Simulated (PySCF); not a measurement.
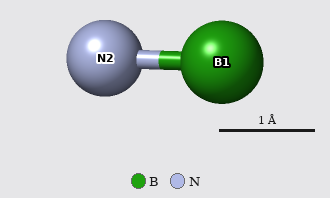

The input geometry (ball-and-stick view, seen at a tilt; atoms are numbered from 1 in the order of the input).

BN: single-point calculation

- system: BN (boron nitride), SMILES B#N
- method: MP2/cc-pVTZ, RHF (PySCF 2.14.0)

The geometry is that of the parent species in another charge or spin state. The geometry comes from this level: PBE0-D4/def2-TZVP.

## The program's output
```
converged SCF energy = -78.9007036387939
E(RMP2) = -79.2497003921746  E_corr = -0.348996753380703
E(SCS-RMP2) = -79.241858202053  E_corr = -0.341154563259085
E(MP2) = -79.249700392
```

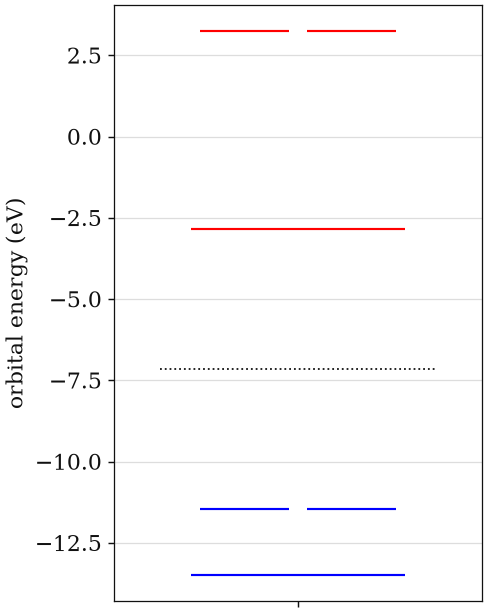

Orbital energies near the frontier (SCF reference); the dotted line parts filled from empty levels, and levels within 0.02 eV of each other stand side by side. Highest filled −11.45 eV, lowest empty −2.85 eV, 8.60 eV apart.

This output came from the following input.

## The input (job.py)
```python
from pyscf import gto, scf, mp

mol = gto.Mole()
mol.atom = '''
B    0.000000   0.000000  -0.023520
N    0.000000   0.000000   1.291950
'''
mol.charge = 0
mol.max_memory = 1860
mol.basis = 'cc-pvtz'
mol.verbose = 3
mol.spin = 0
mol.build()

mf = scf.RHF(mol)
mf.conv_tol = 1e-10
mf.kernel()
if not mf.converged:
    mf = mf.newton().run(mf.mo_coeff, mf.mo_occ)

pt = mp.MP2(mf, frozen=2).run()
e_tot = pt.e_tot
print('E(%s) = %.9f' % ('MP2', e_tot))
```

Command:
```bash
OMP_NUM_THREADS=1 python job.py
```

## Results in brief

```json
{"quantity": "outcome", "value": "converged"}
{"quantity": "total energy", "value": "−79.249700 hartree"}
{"quantity": "SCF energy", "value": "−78.900704 hartree"}
{"quantity": "correlation energy", "value": "−0.348997 hartree"}
{"quantity": "basis functions", "value": "60"}
{"quantity": "HOMO of the SCF reference", "value": "−11.45 eV"}
{"quantity": "LUMO of the SCF reference", "value": "−2.85 eV"}
{"quantity": "hardware", "value": "1 thread of Arm Neoverse V1, 24 GiB of memory available, shared host"}
{"quantity": "wall time", "value": "1 s"}
{"quantity": "peak memory", "value": "0.13 GiB"}
```
